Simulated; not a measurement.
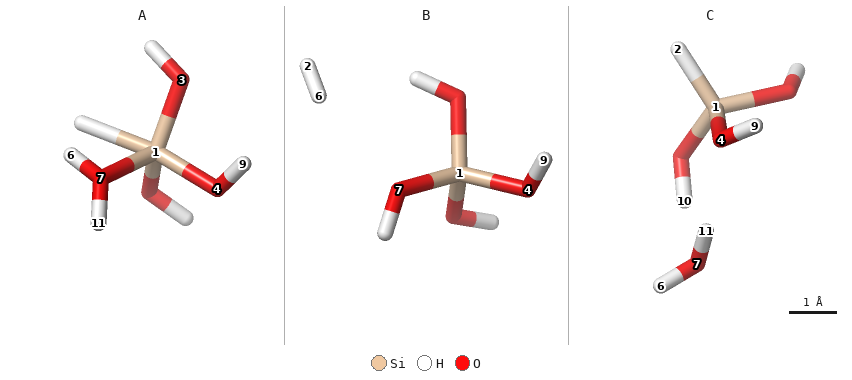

Three geometries of SiH6O4: a saddle point and the two minima that it joins, in shuffled order. The picture is a stick view, seen at a tilt. Sticks join atoms that are closer than about 1.2 times the sum of their covalent radii (a little more with hydrogen).

Stationary points at PBE0-D4/def2-TZVP, single-point energies with CCSD(T)/CBS, BHLYP-D4, r2SCAN-D4 (def2-TZVPP where no basis is named). The energies are electronic, without zero-point or thermal terms, and both ends are the minima reached downhill from the saddle, with any fragments still in contact. CCSD(T)/CBS stands for a frozen-core estimate: MP2 correlation extrapolated from def2-TZVPP and def2-QZVPP, CCSD(T) minus MP2 from the smaller set.

> Which frame is the transition state, what reaction does it lead through, and what barrier is to be expected?

Frame A is the saddle point. Counted by bonded pieces, C holds H₂O + SiH₄O₃ and B holds H₂ + SiH₄O₄. From C over the saddle to B, bonds form: O–Si (3.41 → 1.84 → 1.63 Å), H–H (5.13 → 1.15 → 0.75 Å). Bonds break: H–Si (1.48 → 1.73 → 3.97 Å), H–O (0.96 → 1.12 → 2.69 Å). The saddle has one imaginary mode, 1136i cm⁻¹. With CCSD(T)/CBS the barrier is 40.9 kcal/mol from C and 57.1 kcal/mol from B, and B lies 16.3 kcal/mol below C.

```csv
level,barrier from C (kcal/mol),barrier from B (kcal/mol),B less C (kcal/mol)
CCSD(T)/CBS,40.9,57.1,−16.3
BHLYP-D4,44.5,61.0,−16.5
r2SCAN-D4,35.8,52.3,−16.5
```

Against CCSD(T)/CBS, BHLYP-D4 comes closest on the barrier from C (+3.7 kcal/mol) and r2SCAN-D4 misses most (−5.1 kcal/mol).

Wall time of the runs with 11 atoms in the input, where recorded: BHLYP-D4/def2-TZVPP (3 runs), 1.1 to 1.2 s each; r2SCAN-D4/def2-TZVPP (3 runs), 1.4 to 1.8 s each; PBE0-D4/def2-TZVP vibrational analysis (3 runs), 64 to 75 s each. They ran on 8 threads of Intel Xeon Platinum 8488C. Launch command: `dft run in.yaml --threads 8 --pin off --events-out ev --progress --plain --max-ram 19148MiB`. Each time covers all that its run computed. The hosts were shared, and the program was a development build.
